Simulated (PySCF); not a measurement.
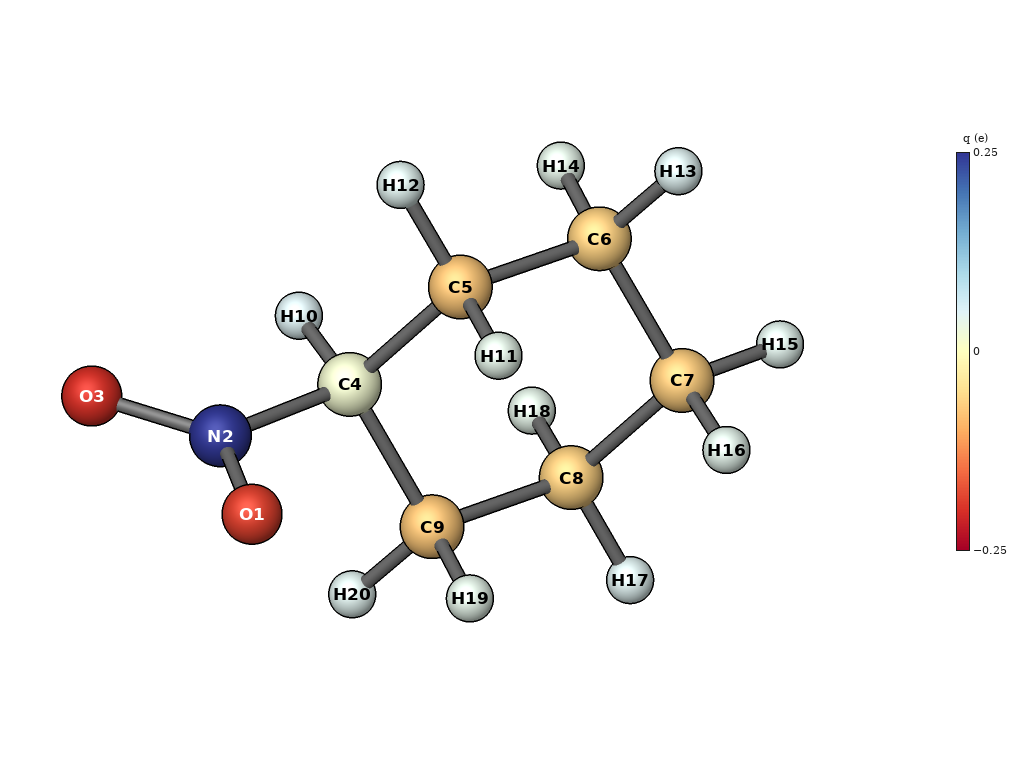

Atoms are coloured by their Hirshfeld charges. The computed structure is the end point of a GFN2-xTB optimisation. No frequency run is at hand to confirm it as a minimum. Properties computed with PBE0/pcSseg-1, gas phase (PySCF 2.14.0).

Which atom carries the highest charge (most positive or least negative)?

N2 (0.25 e).

And the lowest?

O3 (−0.20 e).

List the Hirshfeld charges.

| atom | value (e) |
| --- | --- |
| O1 | −0.18 |
| N2 | 0.25 |
| O3 | −0.20 |
| C4 | 0.02 |
| C5 | −0.07 |
| C6 | −0.06 |
| C7 | −0.07 |
| C8 | −0.06 |
| C9 | −0.07 |
| H10 | 0.05 |
| H11 | 0.04 |
| H12 | 0.04 |
| H13 | 0.05 |
| H14 | 0.04 |
| H15 | 0.04 |
| H16 | 0.04 |
| H17 | 0.05 |
| H18 | 0.04 |
| H19 | 0.04 |
| H20 | 0.04 |

Cost: the PBE0/pcSseg-1 NMR shielding run behind this (20 atoms in its input) took 33 s (wall time) on one thread (processor not recorded).
